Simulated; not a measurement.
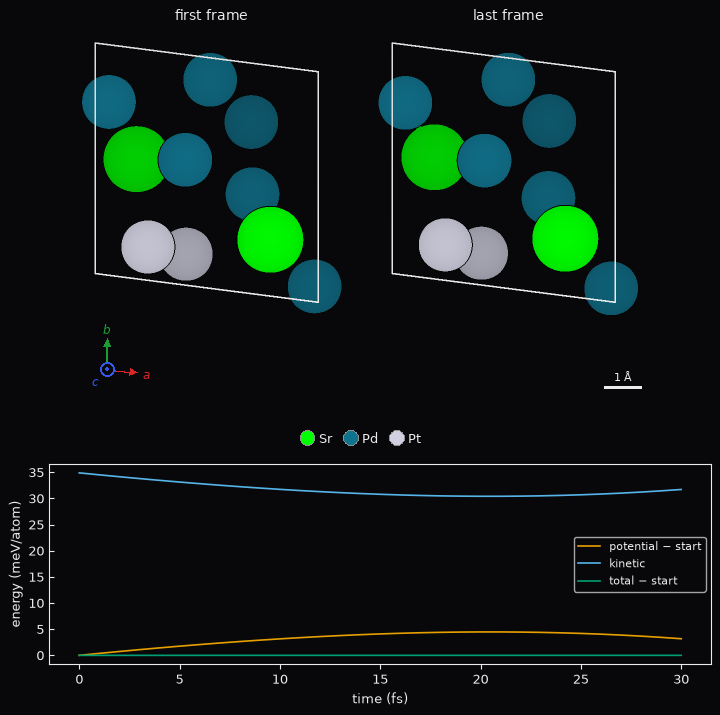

Molecular dynamics of an amorphous cell of composition SrPd₃Pt (10 atoms in the cell), 30 fs long. The picture is a spheres-only view of the simulation cell, seen along the c axis.

Theory: DFT, PAW plane waves, PBE. Set-up: plane-wave cutoff 420 eV; k-point mesh 3 × 3 × 3; cold smearing 0.15 eV; constant energy (NVE); velocities drawn for 300 K; time step 1 fs.

Input
```yaml
crystal:
  lattice:
    - [6.193246, -0.123625, -0.466471]
    - [-0.771226, 6.323645, -0.460974]
    - [0.771481, -0.113183, 5.22506]
  atoms:
    - { symbol: Sr, position: [0.785046, 0.244404, 0.774304] }
    - { symbol: Sr, position: [0.1852, 0.519137, 0.234699] }
    - { symbol: Pd, position: [0.404057, 0.543706, 0.719411] }
    - { symbol: Pd, position: [0.983391, 0.066662, 0.184125] }
    - { symbol: Pd, position: [0.699971, 0.744452, 0.022223] }
    - { symbol: Pd, position: [0.515522, 0.90447, 0.46593] }
    - { symbol: Pd, position: [0.061854, 0.751937, 0.729869] }
    - { symbol: Pd, position: [0.704912, 0.431999, 0.306337] }
    - { symbol: Pt, position: [0.407414, 0.134641, 0.127105] }
    - { symbol: Pt, position: [0.236162, 0.144564, 0.695093] }
kpoints:
  mp_grid: { grid: [3, 3, 3] }
magnetization:
  spin_polarized: false
scf:
  occupations: { method: cold, width: 0.15 }
hamiltonian:
  pseudopotentials: { kind: paw }
  xc: pbe
basis:
  ecutwfc: 420
md:
  timestep: 1.0
  n_steps: 30
  ensemble: nve
  temperature: 300.0
  initial_velocities: maxwell_boltzmann
  seed: 547844
```

Run as
```bash
dft run input.yaml --threads 2 --pin off --max-ram 2560MiB --backend cpu --events-out ev --progress --plain --runs-dir out
```

### How well is the energy conserved, and can the run be trusted?

The total energy stays between 0 and 0.0013 meV per atom of its start. A straight-line fit has a slope that amounts to +0.0015 meV per atom over 30 fs (under 0.1 % of the mean kinetic energy), and the ripple about it is under 0.1 % of the kinetic energy's fluctuation. With a drift under 2 % and a ripple under 7 %, the integration is accurate. The mean temperature in the second half is 265 K (standard deviation 3 K). The potential energy in the second half lies on average 4.1 meV per atom above the first frame.

Limits of the set-up: the k-point mesh may be coarse for a cell with partly filled bands; the periodic images lie only 5.3 Å apart, so the values are limited by the cell's size.

The run took 4.2 min on 2 threads of Arm Neoverse V1, on a shared host, peak memory 0.76 GiB.
